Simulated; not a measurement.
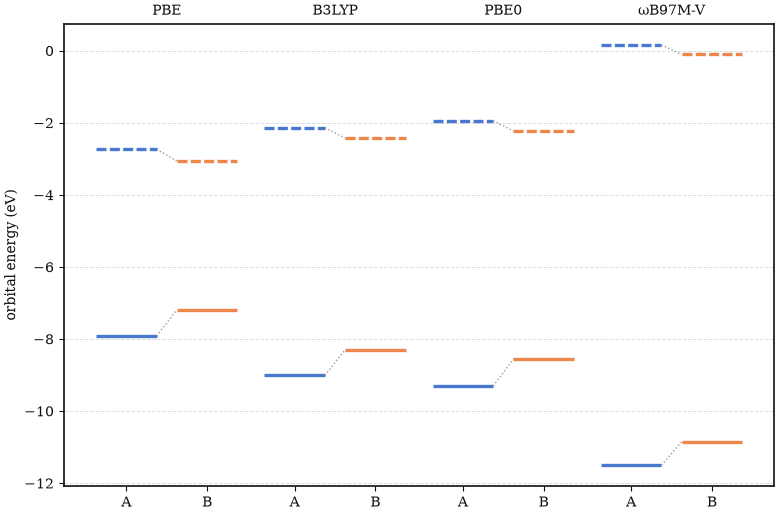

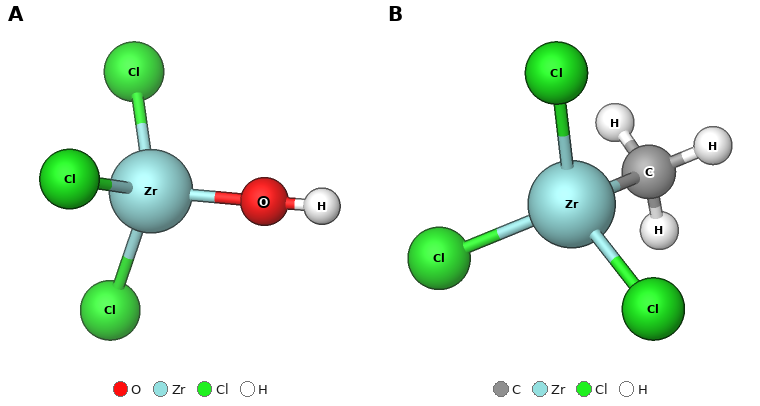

One change: A, ZrHOCl₃ (SMILES [OH][Zr]([Cl])([Cl])[Cl]), becomes B, CH₃Cl₃Zr (SMILES [CH3][Zr]([Cl])([Cl])[Cl]). OH on Zr is replaced by CH₃. HOMO (solid) and LUMO (dashed) computed in def2-TZVPP at PBE0-D4/def2-TZVP geometries, both minima by their frequencies, gas phase. Empty levels above zero depend strongly on the basis.

### What does the change do to HOMO and LUMO?

PBE: the HOMO rises by 0.73 eV, the LUMO falls by 0.33 eV, and the separation goes from 5.18 to 4.12 eV. B3LYP: the HOMO rises by 0.71 eV, the LUMO falls by 0.29 eV, and the separation goes from 6.87 to 5.88 eV. PBE0: the HOMO rises by 0.75 eV, the LUMO falls by 0.28 eV, and the separation goes from 7.36 to 6.33 eV. ωB97M-V: the HOMO rises by 0.65 eV, the LUMO falls by 0.26 eV, and the separation goes from 11.66 to 10.75 eV.

### Do the functionals agree on the effect?

They agree on the direction for both levels; the HOMO shift lies between 0.65 and 0.75 eV and the LUMO shift between −0.33 and −0.26 eV, while the separations themselves differ by up to 6.6 eV between functionals.

Note: core potentials past krypton.
